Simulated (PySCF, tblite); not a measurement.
# C5H10: protonation, NMR shifts, electronic excitations, part 3 of 3

tblite 0.8.0 and PySCF 2.14.0. Atoms count from 0. The steps go on from the part before.

## 16. Electronic excitations: TDDFT PBE0/def2-SVPD

The job: settings as JSON, then the geometry in Å.

```
{"job": {"kind": "uv", "xc": "PBE0", "basis": "def2-SVPD", "nstates": 6, "ntriplets": 0}, "charge": 0, "multiplicity": 1}
C      2.052041    -0.377386    -0.343936
C      0.805926     0.429742    -0.499893
C     -0.414841     0.180460     0.001769
C     -0.759455    -1.008759     0.848327
C     -1.560854     1.112697    -0.263885
H      2.437767    -0.700985    -1.325723
H      1.909642    -1.277290     0.269752
H      2.854129     0.220571     0.121188
H      0.913946     1.339548    -1.104392
H     -1.556952    -1.605448     0.373176
H     -1.155122    -0.686728     1.826826
H      0.094041    -1.673553     1.032504
H     -1.258690     1.969435    -0.882783
H     -2.385325     0.590352    -0.779762
H     -1.982199     1.501788     0.679298
```

Level: TDDFT PBE0/def2-SVPD, vertical, gas phase, core orbitals frozen in the response.

The log of the run:

```text
coarse grid: 11632 points
cycle   1  E = -196.0910920701  dE =  2.334e-01  |g| = 3.716e-01  |ddm| = 6.735e+00
cycle   2  E = -196.0869698276  dE =  4.122e-03  |g| = 3.994e-01  |ddm| = 1.635e+00
cycle   3  E = -196.1316526408  dE = -4.468e-02  |g| = 2.257e-02  |ddm| = 8.637e-01
cycle   4  E = -196.1317403453  dE = -8.770e-05  |g| = 1.397e-02  |ddm| = 1.286e-01
cycle   5  E = -196.1317867356  dE = -4.639e-05  |g| = 4.063e-03  |ddm| = 3.748e-02
cycle   6  E = -196.1317902588  dE = -3.523e-06  |g| = 1.688e-03  |ddm| = 1.075e-02
final grid: 109760 points
cycle   7  E = -196.1618799160  dE = -3.309e-05  |g| = 8.209e-03  |ddm| = 1.796e-01
cycle   8  E = -196.1618680498  dE =  1.187e-05  |g| = 1.060e-02  |ddm| = 4.073e-02
cycle   9  E = -196.1618978367  dE = -2.979e-05  |g| = 1.792e-03  |ddm| = 2.152e-02
cycle  10  E = -196.1618986621  dE = -8.254e-07  |g| = 1.481e-04  |ddm| = 3.076e-03
cycle  11  E = -196.1618986673  dE = -5.236e-09  |g| = 5.963e-05  |ddm| = 7.471e-04
cycle  12  E = -196.1618986682  dE = -8.808e-10  |g| = 1.625e-05  |ddm| = 2.277e-04
converged SCF energy = -196.1618986682

Static polarisability (au): isotropic 65.129, principal 49.986 62.491 82.910

Singlet excitations
state   eV       nm        f      main configurations
  1   6.2123    199.6   0.00107   H->L+1 0.98
  2   6.9510    178.4   0.00009   H->L+2 0.99
  3   7.0159    176.7   0.51910   H->L 0.96
  4   7.1222    174.1   0.00776   H->L+3 0.96
  5   7.8666    157.6   0.00234   H->L+4 0.90
  6   7.9236    156.5   0.00814   H->L+5 0.93
```

It took 25 s on 1 thread of Arm Neoverse N1, shared host; peak memory 0.77 GiB.

The orbitals next to the gap, with their largest atomic shares:

```
orbital      eV                       atoms
 HOMO−3  -10.28  C4 26 %, C3 15 %, H12 14 %
 HOMO−2   -9.99   C2 19 %, C1 17 %, C4 15 %
 HOMO−1   -9.27   C2 16 %, C1 16 %, C3 16 %
   HOMO   -6.61    C1 34 %, C2 32 %, C0 7 %
   LUMO    0.74    C1 29 %, C2 29 %, C0 7 %
 LUMO+1    0.76   C3 16 %, C4 14 %, C0 11 %
 LUMO+2    1.40    C0 23 %, C4 16 %, H7 9 %
```

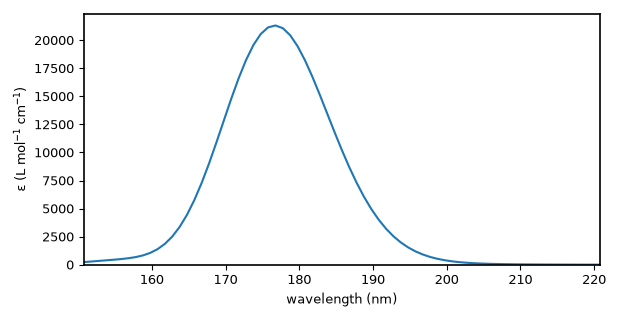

Absorption spectrum: each of the 6 states is a Gaussian band of 0.4 eV half-width at 1/e. Beyond the last state computed it falls off for lack of states.

Ground-state properties from the same run:

```
           property  computed
  dipole moment (D)      0.21
polarisability (Å³)      9.65
 HOMO–LUMO gap (eV)      7.35
      −ε(HOMO) (eV)      6.61
```

## 17. NMR shifts (C₅H₁₁+): GIAO PBE0/pcSseg-1

The job: settings as JSON, then the geometry in Å.

```
{"job": {"kind": "nmr", "xc": "PBE0", "basis": "pcSseg-1", "pop": false}, "charge": 1, "multiplicity": 1}
C      1.950876    -0.565403    -0.318084
C      0.794196     0.320471    -0.723052
C     -0.500595     0.181724    -0.066032
C     -0.682831    -0.764575     1.024634
C     -1.622382     1.006553    -0.503445
H      2.837599    -0.310616    -0.913191
H      1.732790    -1.629234    -0.494445
H      2.219654    -0.436101     0.740594
H      1.029272     1.405435    -0.608663
H     -1.692504    -0.789021     1.449246
H      0.067840    -0.542922     1.809102
H     -0.375644    -1.769350     0.673444
H     -1.388383     1.704863    -1.315805
H     -2.447302     0.329821    -0.803405
H     -2.034952     1.544234     0.371936
H      0.582679     0.288506    -1.814696
```

Method: GIAO PBE0/pcSseg-1 NMR shielding, non-relativistic, gas phase.

The log of the run:

```text
coarse grid: 12256 points
cycle   1  E = -196.5172678112  dE =  5.663e-01  |g| = 4.004e-01  |ddm| = 3.275e+00
cycle   2  E = -196.5013228114  dE =  1.594e-02  |g| = 4.866e-01  |ddm| = 7.723e-01
cycle   3  E = -196.5566883517  dE = -5.537e-02  |g| = 4.837e-02  |ddm| = 3.750e-01
cycle   4  E = -196.5571837729  dE = -4.954e-04  |g| = 2.135e-02  |ddm| = 5.811e-02
cycle   5  E = -196.5573054475  dE = -1.217e-04  |g| = 2.433e-03  |ddm| = 2.043e-02
cycle   6  E = -196.5573068064  dE = -1.359e-06  |g| = 5.465e-04  |ddm| = 2.849e-03
final grid: 115136 points
cycle   7  E = -196.5874984018  dE = -4.568e-05  |g| = 7.514e-03  |ddm| = 3.228e-02
cycle   8  E = -196.5874972984  dE =  1.103e-06  |g| = 7.864e-03  |ddm| = 1.177e-02
cycle   9  E = -196.5875131179  dE = -1.582e-05  |g| = 3.665e-04  |ddm| = 6.040e-03
cycle  10  E = -196.5875131426  dE = -2.477e-08  |g| = 1.786e-04  |ddm| = 5.130e-04
cycle  11  E = -196.5875131502  dE = -7.569e-09  |g| = 3.246e-05  |ddm| = 1.539e-04
cycle  12  E = -196.5875131504  dE = -2.341e-10  |g| = 9.740e-06  |ddm| = 3.598e-05
converged SCF energy = -196.5875131504

GIAO shielding tensors (ppm)
atom      isotropic    diamagn.    paramagn.     s11        s22        s33       span
  0 C      173.394     248.535     -75.141    166.573    172.230    181.379     14.806
  1 C      120.340     254.027    -133.687     75.857    141.673    143.490     67.634
  2 C     -163.782     267.793    -431.575   -341.638   -304.376    154.667    496.305
  3 C      136.579     252.271    -115.692     92.096    155.253    162.388     70.291
  4 C      134.181     250.749    -116.568     93.255    145.662    163.626     70.371
  5 H       29.114      26.684       2.429     24.177     26.827     36.336     12.159
  6 H       29.684      29.572       0.112     25.828     27.483     35.740      9.911
  7 H       29.633      29.742      -0.109     25.689     27.683     35.526      9.837
  8 H       27.065      30.284      -3.219     22.399     27.483     31.313      8.914
  9 H       27.324      29.475      -2.152     23.810     27.439     30.722      6.913
 10 H       27.405      29.609      -2.204     23.113     27.548     31.553      8.440
 11 H       27.394      29.531      -2.137     23.055     27.701     31.426      8.372
 12 H       27.458      29.258      -1.800     24.014     27.775     30.584      6.570
 13 H       27.270      27.462      -0.191     23.966     26.279     31.566      7.600
 14 H       27.203      27.667      -0.464     23.894     26.303     31.412      7.519
 15 H       26.810      30.288      -3.477     22.167     27.359     30.905      8.738
```

Run time: 19 s. Hardware: 1 thread of Arm Neoverse N1, shared host; peak memory 0.79 GiB.

The references, computed at this level on geometries of the same kind, shield at (ppm): $^{1}$H TMS 31.27, $^{13}$C TMS 184.4. Their shielding less the atom's gives the shift. The references are single molecules in the gas phase. Atoms listed in one row are averaged.

```
                      atoms                         environment  σ (ppm)  δ (ppm)
                         C2                carbon bonded to 3 C   -163.8    348.2
                         C1           carbon bonded to 2 C, 2 H    120.3     64.1
                     C3, C4             carbon bonded to C, 3 H    135.4     49.0
                         C0             carbon bonded to C, 3 H    173.4     11.0
                    H8, H15  hydrogen on a carbon bonded to 2 C    26.94     4.33
H9, H10, H11, H12, H13, H14    hydrogen on a carbon bonded to C    27.34     3.92
                 H5, H6, H7    hydrogen on a carbon bonded to C    29.48     1.79
```

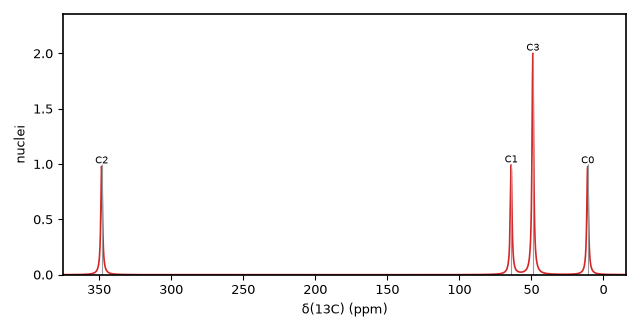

$^{13}$C lines at the computed shifts, without couplings. Lines are broadened to a width of 1 ppm (Lorentzian).

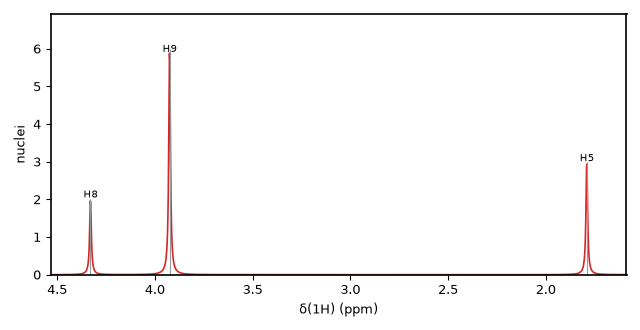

$^{1}$H lines at the computed shifts, without couplings. Lines are broadened to a width of 0.01 ppm (Lorentzian).

## 18. Electronic excitations (C5H11+): TDDFT PBE0/def2-SVPD

The job, as its differences from that of step 17:

```diff
@@ -1,2 +1,2 @@
-{"job": {"kind": "nmr", "xc": "PBE0", "basis": "pcSseg-1", "pop": false}, "charge": 1, "multiplicity": 1}
+{"job": {"kind": "uv", "xc": "PBE0", "basis": "def2-SVPD", "nstates": 6, "ntriplets": 0}, "charge": 1, "multiplicity": 1}
 C      1.950876    -0.565403    -0.318084
```

Level: TDDFT PBE0/def2-SVPD, vertical, gas phase, core orbitals frozen in the response.

The log of the run:

```text
coarse grid: 12256 points
cycle   1  E = -196.4175299066  dE =  5.175e-01  |g| = 3.911e-01  |ddm| = 6.804e+00
cycle   2  E = -196.4010096275  dE =  1.652e-02  |g| = 4.785e-01  |ddm| = 1.699e+00
cycle   3  E = -196.4561977784  dE = -5.519e-02  |g| = 4.860e-02  |ddm| = 7.759e-01
cycle   4  E = -196.4567147209  dE = -5.169e-04  |g| = 2.088e-02  |ddm| = 1.292e-01
cycle   5  E = -196.4568339836  dE = -1.193e-04  |g| = 2.592e-03  |ddm| = 4.614e-02
cycle   6  E = -196.4568356573  dE = -1.674e-06  |g| = 5.501e-04  |ddm| = 8.299e-03
final grid: 115136 points
cycle   7  E = -196.4865004218  dE = -5.746e-05  |g| = 7.159e-03  |ddm| = 2.861e-01
cycle   8  E = -196.4865000381  dE =  3.837e-07  |g| = 7.325e-03  |ddm| = 3.794e-02
cycle   9  E = -196.4865140368  dE = -1.400e-05  |g| = 3.593e-04  |ddm| = 1.258e-02
cycle  10  E = -196.4865140625  dE = -2.569e-08  |g| = 1.833e-04  |ddm| = 1.607e-03
cycle  11  E = -196.4865140707  dE = -8.152e-09  |g| = 3.879e-05  |ddm| = 4.618e-04
cycle  12  E = -196.4865140710  dE = -3.596e-10  |g| = 9.246e-06  |ddm| = 1.258e-04
converged SCF energy = -196.4865140710

Static polarisability (au): isotropic 58.203, principal 45.734 60.335 68.541

Singlet excitations
state   eV       nm        f      main configurations
  1   5.1917    238.8   0.00012   H-1->L 0.90
  2   5.5246    224.4   0.01845   H-2->L 0.68, H->L 0.26
  3   5.6006    221.4   0.06682   H->L 0.71, H-2->L 0.26
  4   6.2310    199.0   0.00443   H-3->L 0.92
  5   6.4505    192.2   0.00037   H-4->L 0.90
  6   7.2621    170.7   0.20084   H-5->L 0.98
```

It took 28 s on 1 thread of Arm Neoverse N1, shared host; peak memory 0.83 GiB.

Frontier orbitals and where they lie:

```
orbital      eV                       atoms
 HOMO−3  -16.19  C4 25 %, C3 24 %, H12 14 %
 HOMO−2  -15.56   C0 28 %, C1 24 %, C4 12 %
 HOMO−1  -14.96   C0 34 %, H5 17 %, C1 14 %
   HOMO  -14.89   C0 34 %, C1 16 %, H6 15 %
   LUMO   -8.28     C2 51 %, C1 9 %, C3 9 %
 LUMO+1   -3.82   C4 14 %, C2 13 %, C3 13 %
 LUMO+2   -2.75    C4 14 %, C0 11 %, H7 8 %
```

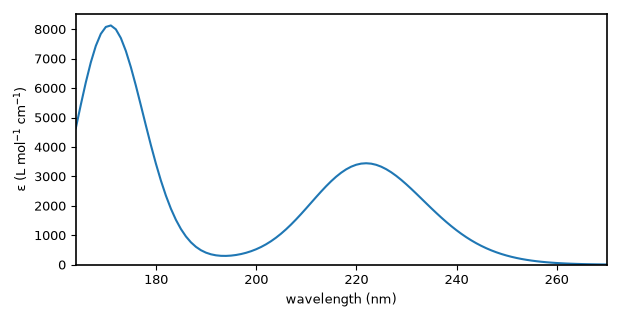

Absorption spectrum: each of the 6 states is a Gaussian band of 0.4 eV half-width at 1/e. Beyond the last state computed it falls off for lack of states.

Further results of this job:

```
           property  computed
polarisability (Å³)      8.62
 HOMO–LUMO gap (eV)      6.61
      −ε(HOMO) (eV)     14.89
```

## 19. Spectra of the species

The job: settings as JSON, then the geometry in Å.

```
{"job": {"kind": "pa", "geom": {"xc": "PBE0", "basis": "def2-SVP", "d3": "d3bj", "grid": 1}, "hess": 1, "level": {"xc": "wB97X", "basis": "def2-TZVP", "d3": "d3bj"}, "spectra": true}, "charge": 0, "multiplicity": 1}
C      2.052041    -0.377386    -0.343936
C      0.805926     0.429742    -0.499893
C     -0.414841     0.180460     0.001769
C     -0.759455    -1.008759     0.848327
C     -1.560854     1.112697    -0.263885
H      2.437767    -0.700985    -1.325723
H      1.909642    -1.277290     0.269752
H      2.854129     0.220571     0.121188
H      0.913946     1.339548    -1.104392
H     -1.556952    -1.605448     0.373176
H     -1.155122    -0.686728     1.826826
H      0.094041    -1.673553     1.032504
H     -1.258690     1.969435    -0.882783
H     -2.385325     0.590352    -0.779762
H     -1.982199     1.501788     0.679298
```

The log of the run:

```text
nmr CC=C(C)C +0: GIAO PBE0/pcSseg-1 NMR shielding, non-relativistic, gas phase
uv CC=C(C)C +0: TDDFT PBE0/def2-SVPD, vertical, gas phase, core orbitals frozen in the response
nmr CC[C+](C)C +1: GIAO PBE0/pcSseg-1 NMR shielding, non-relativistic, gas phase
uv CC[C+](C)C +1: TDDFT PBE0/def2-SVPD, vertical, gas phase, core orbitals frozen in the response
```

Wall time 88 s (1 thread of Arm Neoverse N1, shared host); peak memory 0.83 GiB.

This step only lists the spectra that were run on the species above.

## 20. Outcome

What follows sums up all 3 parts.

| quantity | value |
| --- | --- |
| strongest single infrared mode (GFN2-xTB) | 3064 cm⁻¹, 74 km/mol |
| zero-point energy (GFN2-xTB) | 83.9 kcal/mol |
| point group | Cs |
| rotational constants (main isotopes) | 8.07, 3.53, 2.57 GHz |
| proton affinity (−ΔH), C1 (wB97X-D3(BJ)/def2-TZVP) | 840.1 kJ/mol |
| $^{13}$C shifts against TMS (PBE0/pcSseg-1) | 138.6, 128.0, 28.4, 18.1, 16.2 ppm |
| $^{1}$H shifts against TMS (PBE0/pcSseg-1, means over atoms taken as alike) | 5.38, 1.72, 1.70, 1.65 ppm |
| lowest singlet (PBE0/def2-SVPD) | 6.21 eV (200 nm), f = 0.001 |
| brightest single state of those computed | state 3, 7.02 eV, f = 0.519 |

No mode is imaginary among the 39: a minimum at this level. The strongest single mode, at 3064 cm⁻¹, moves mainly H11 and H6. Unscaled tight-binding wavenumbers are off by several per cent, some by more. Its intensities can rank the bands wrongly. The optimisation took 5 steps and gained 0.063 eV; among the close pairs (by a distance rule), C1–C2 changed most, from 1.327 to 1.343 Å (PBE0/def2-SVP). The proton affinity (−ΔH) at C1 is 840.1 kJ/mol at wB97X-D3(BJ)/def2-TZVP; zero-point and thermal terms move it by -19.1 kJ/mol from the electronic value. H8 (hydrogen on an alkene CH) lies farthest downfield among hydrogen, at 5.38 ppm; attached to an sp2 carbon and in the plane of the double bond. At PBE0/pcSseg-1: The largest span, 228 ppm, is at C2, where the paramagnetic term is -215 ppm. The first singlet state (HOMO→LUMO+1 0.98) lies at 6.21 eV and is weak; of the 6 states computed, the strongest absorption comes from state 3 at 7.02 eV. States above −ε(HOMO) lie where TDDFT describes them poorly and they hang on the basis; the brightest is among them.
